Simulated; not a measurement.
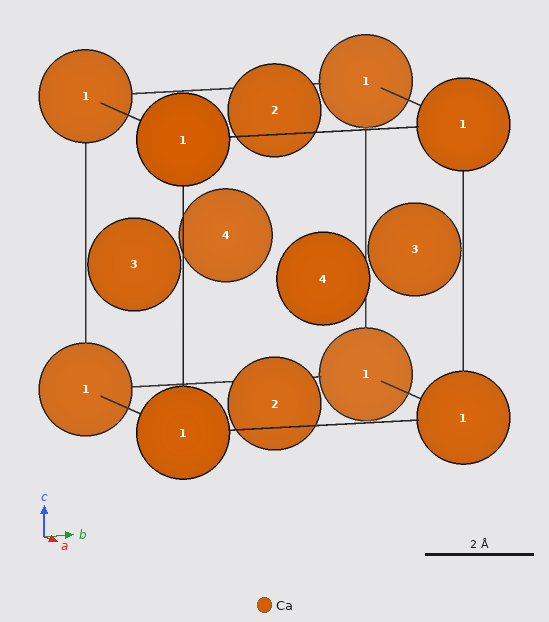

The structure (spheres-only view of the cell of the calculation, seen slightly off an axis; atoms are numbered from 1 in the order of the input). An atom can appear more than once, as a periodic image.

## Ca: single-point calculation

The run: single-point calculation of Ca (Fm-3m, 4 atoms in the cell). Method and program: DFT, PBE, all-electron LAPW, scalar-relativistic, no spin polarisation.

The structure was built on a prototype by a generator; it need not be a known phase. It belongs to a series of runs on one base structure; here: ground state by LAPW. Figures and captions count atoms from 1; the log counts them from 0 in places.

### Input
```yaml
crystal:
  lattice:
    - [5.5254140678, 0.0, 0.0]
    - [0.0, 5.5254140678, 0.0]
    - [0.0, 0.0, 5.5254140678]
  atoms:
    - { symbol: Ca, position: [0.0, 0.0, 0.0] }
    - { symbol: Ca, position: [0.5, 0.5, 0.0] }
    - { symbol: Ca, position: [0.5, 0.0, 0.5] }
    - { symbol: Ca, position: [0.0, 0.5, 0.5] }
kpoints:
  mp_grid: { grid: [5, 5, 5] }
scf:
  occupations: { method: fermi_dirac, width: 0.0816 }
hamiltonian:
  xc: pbe
  pseudopotentials: { kind: all_electron, lapw: { basis_error: 0.001 } }
output:
  forces: true
  stress: true
  eigenvalues: true
```

Command:
```bash
dft run input.yaml --threads 1 --pin off --max-ram 2560MiB --backend cpu --events-out ev --progress --plain --runs-dir out
```

### The program's output
```
LAPW: plane waves up to 4.626 Å⁻¹, error target 1.0e-3 eV per atom; small_component_spin mean_spin; Ca in spheres of 1.954 Å, 10 of its electrons in bands, Dirac shells [] (how accurate: hamiltonian.pseudopotentials.lapw.basis_error, Limitations)
Engine: dft, aarch64-unknown-linux-gnu
Pseudopotentials: kind: all_electron
Pseudopotential: Ca, LAPW, valence charge 10, lapw/all_electron/scalar/gaussian/Ca, Koelling and Harmon's equation, gaussian nucleus
Functional definition: PBE
  parameter kappa = 0.804
  parameter beta = 0.06672455060314922
  exchange = pbe_x(kappa = kappa, mu = beta*pi^2/3)
  correlation = pbe_c(beta = beta)
Crystal: 4 atoms, lattice volume = 168.692 Å³
Basis set: ecut = 81.51835807003292 eV, 257 PW (Γ), exchange–correlation at level 2
Bands: 24, of which v1, the nominal top of the filled ones, is band 20 counted from 1 (19 counted from 0)
Symmetry: 192 space group operations
Space group: Fm-3m (ITA 225), of the structure as read, at distance tolerance 5.5e-5 Å
k-points: 10 of 125
Non-local potential: Ca, projectors of the file, none
Initial density: superposition of atomic densities (chi_scale 0.1, normalization cell)
Initial wavefunctions: plane waves of lowest kinetic energy (no species holds an atomic orbital)
Functional: x = pbe(κ = 0.804, μ = 0.2195149727645171), c = pbe(β = 0.06672455060314922)
iter 1 solved again at ethr=9.14e-5 eV; its pass at ethr=1.00e-1 eV (dr2=3.66e-2 eV) is discarded
SCF iter   1: F=—  HF=-74057.921668 eV  |F-HF|=—  |Δ(HF+E_count)|=         —  Δρ=3.43e-3  dr2=3.71e-2  ethr=9.14e-5  ⟨swp⟩=6.5  Hψ=3525  notcnv=0
automatic band count: the SCF goes on with 28 bands, as 24 were too few: the levels above may hold too much charge
preconditioner: auto → Kerker (q_TF=auto, 2.146 Å⁻¹)  [metal: Δε(μ)=0.043 eV  Ē_g=2.486 eV  σ=0.082 eV  W_gap=0.13  n_scr=26 (ndim 8)  ℏωp=8.1 eV  f_vac=0.000  D(μ)=5.29/eV (n_scr^D=32)]
SCF iter   2: F=—  HF=-74057.927344 eV  |F-HF|=—  |Δ(HF+E_count)|=   5.68e-3  Δρ=2.77e-3  dr2=2.50e-2  ethr=9.14e-5  ⟨swp⟩=2.3  Hψ=914  notcnv=0
SCF iter   3: F=—  HF=-74057.936406 eV  |F-HF|=—  |Δ(HF+E_count)|=   9.06e-3  Δρ=1.54e-3  dr2=8.33e-3  ethr=6.26e-5  ⟨swp⟩=2.0  Hψ=908  notcnv=0
iter 4 solved again at ethr=1.61e-6 eV; its pass at ethr=2.08e-5 eV (dr2=6.44e-4 eV) is discarded
SCF iter   4: F=—  HF=-74057.937095 eV  |F-HF|=—  |Δ(HF+E_count)|=   6.89e-4  Δρ=4.11e-4  dr2=6.40e-4  ethr=1.61e-6  ⟨swp⟩=2.0  Hψ=1476  notcnv=0
SCF iter   5: F=—  HF=-74057.937163 eV  |F-HF|=—  |Δ(HF+E_count)|=   6.81e-5  Δρ=7.69e-5  dr2=1.70e-5  ethr=1.60e-6  ⟨swp⟩=2.0  Hψ=908  notcnv=0
SCF iter   6: F=—  HF=-74057.937162 eV  |F-HF|=—  |Δ(HF+E_count)|=   7.52e-7  Δρ=2.95e-5  dr2=2.24e-6  ethr=4.25e-8  ⟨swp⟩=2.0  Hψ=908  notcnv=0
SCF iter   7: F=-74057.937162 eV  HF=-74057.937162 eV  |F-HF|=1.72e-8  |Δ(HF+E_count)|=   1.97e-7  Δρ=4.32e-6  dr2=4.47e-8  ethr=5.59e-9  ⟨swp⟩=2.0  Hψ=908  notcnv=0
SCF 1 converged in 7 iterations: F = -74057.937162 eV  dr2 = 4.47e-8
```

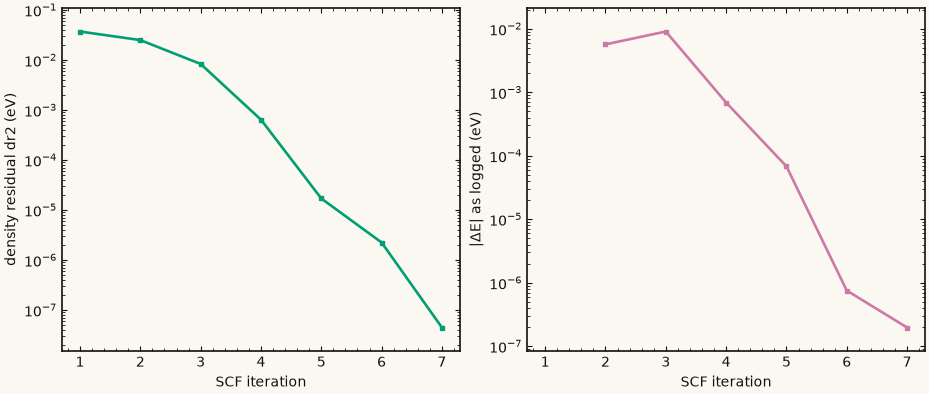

Convergence of the self-consistent field: density residual dr2 and size of the energy change against the SCF iteration. The residual falls at every step.

```
SCF converged after 7 iterations
Free energy (F): -74057.937162 eV
Harris-Foulkes:  -74057.937162 eV  (|F-HF|=1.72e-8)
Internal energy: -74057.826497 eV  (E = F + TS)
E sigma→0 (E₀):  -74057.881830 eV
Entropy (-TS):   -0.110666 eV (-27.666 meV/atom)
Fermi energy:    5.242327 eV
--- Per-component energies (eV) ---
  E_band       = -689.223209
  E_kinetic    = 74635.254530
  E_xc         = -3932.394907
  E_electrostatic = -144760.686120  (all electrons and nuclei)
  E_smearing   = -0.110666  (= −TS)
  E_closure    = 0.000000  (closes the sum)
  E_atoms      = -74050.242350  (free atoms, spherical and without spin; not in F)
  Σ components = -74057.937162   (vs F -74057.937162, Δ=0.00e0)
  Basis errors (estimates in eV, not in F): energy 3.0e-4 per atom: plane waves 2.9e-4 (1.5e-4 summed), levels above the bands 8.3e-15, relativity 2.8e-9, radial functions 4.2e-6, core shells 7.8e-11; eigenvalues (radial functions only) 8.3e-7; not estimated: angular momenta, meshes, grids; target (lapw.basis_error) 1.0e-3; muffin-tin radii Ca 1.954 Å
--- Forces (eV/Å), atoms counted from 1 ---
  atom   1  Ca     0.00000000     0.00000000     0.00000000
  atom   2  Ca     0.00000000    -0.00000000     0.00000000
  atom   3  Ca    -0.00000000    -0.00000000    -0.00000000
  atom   4  Ca     0.00000000     0.00000000    -0.00000000
  max |Σ_I F_I| component: 1.50e-31 eV/Å
--- Stress (GPa, compression-positive) ---
        0.039691       0.000000      -0.000000
        0.000000       0.039691       0.000000
       -0.000000       0.000000       0.039691
  P = ⅓ Tr σ = 0.0397 GPa (0.397 kbar)
--- Band table (eV; the first three rows and the last of 10) ---
  k-point 0: bands = ["-36.7901", "-36.7721", "-36.7721", "-36.7721", "-17.8340", "-17.8340", "-17.8340", "-17.7545", "-17.7545", "-17.7545", "-17.7545", "-17.7545", "-17.7545", "-17.7040", "-17.7040", "-17.7040", "1.2130", "4.7835", "4.7835", "4.7835", "5.8150", "5.8150", "5.8150", "6.2006", "6.2006", "6.2006", "7.5733", "7.5733"]
  k-point 1: bands = ["-36.7884", "-36.7738", "-36.7721", "-36.7721", "-17.8265", "-17.8265", "-17.8222", "-17.7621", "-17.7621", "-17.7549", "-17.7549", "-17.7497", "-17.7497", "-17.7170", "-17.7088", "-17.7088", "1.4398", "4.1793", "4.9632", "4.9632", "5.8280", "5.8280", "5.9430", "6.1328", "6.1328", "6.4942", "7.3443", "7.6634"]
  k-point 2: bands = ["-36.7839", "-36.7783", "-36.7721", "-36.7721", "-17.8066", "-17.8066", "-17.7907", "-17.7821", "-17.7821", "-17.7556", "-17.7556", "-17.7505", "-17.7371", "-17.7371", "-17.7215", "-17.7215", "2.0934", "3.0813", "5.3486", "5.3486", "5.8822", "5.8822", "5.9946", "5.9946", "6.3063", "6.8298", "7.0988", "7.8225"]
  k-point 9: bands = ["-36.7779", "-36.7762", "-36.7762", "-36.7762", "-17.8363", "-17.8363", "-17.8363", "-17.8290", "-17.7311", "-17.7311", "-17.7311", "-17.7261", "-17.7261", "-17.7261", "-17.7213", "-17.7213", "3.5687", "4.2737", "4.2737", "4.2737", "5.2007", "5.2007", "5.2007", "5.6478", "7.2767", "7.2767", "7.2767", "7.5157"]
```

### Results in brief

| quantity | value |
| --- | --- |
| outcome | converged |
| space group (tolerance 0.01 Å) | Fm-3m (225) |
| electrons in bands (core shells apart) | 40 |
| free energy | −74057.9372 eV |
| Fermi energy | 5.242 eV |
| pressure | 0.04 GPa |
| largest force (length of the vector) | under 0.001 eV/Å |
| hardware | 1 thread of Arm Neoverse V2, 24 GiB of memory available, shared host |
| wall time | 3.4 s |
| peak memory | 0.24 GiB |
